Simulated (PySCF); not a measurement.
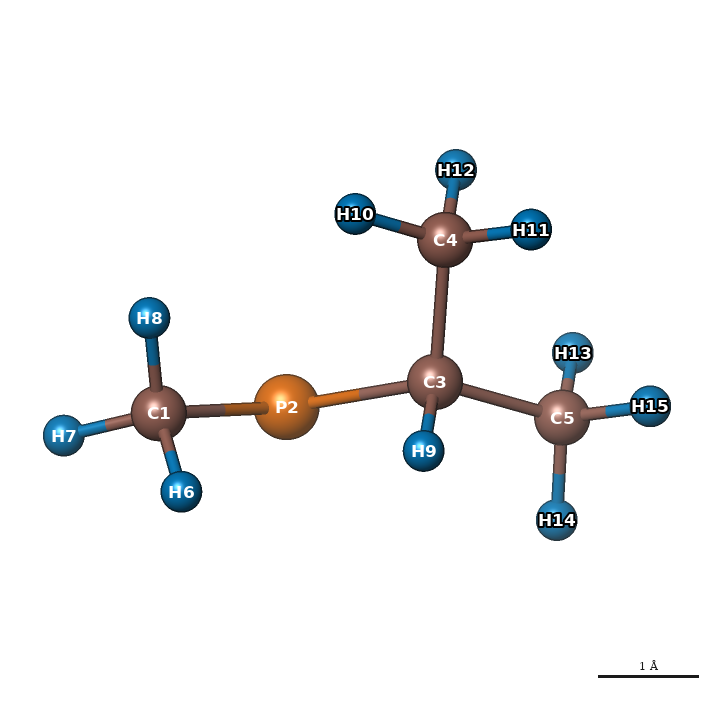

The view is orthographic, and the bar gives the scale. State: charge −1, singlet. Computed geometry: GFN2-xTB optimisation. No frequency run is at hand to confirm it as a minimum.

Write Cartesian coordinates in Å in the frame of the picture: x to the right, y up, z towards the viewer, origin at the mean of the atomic positions.

```xyz
15
C4H10P
C   -2.30  -0.50   0.19
P   -1.02  -0.44  -1.16
C    0.47  -0.19  -0.02
C    0.57   1.24   0.53
C    1.74  -0.55  -0.77
H   -2.08  -1.29   0.92
H   -3.25  -0.73  -0.29
H   -2.40   0.45   0.72
H    0.35  -0.88   0.83
H   -0.33   1.50   1.08
H    1.43   1.34   1.20
H    0.68   1.94  -0.30
H    1.85   0.10  -1.64
H    1.69  -1.57  -1.13
H    2.62  -0.43  -0.13
```

The TDDFT CAM-B3LYP/def2-SVPD run behind this (15 atoms in its input) took 66 s of wall time on one thread (processor not recorded).
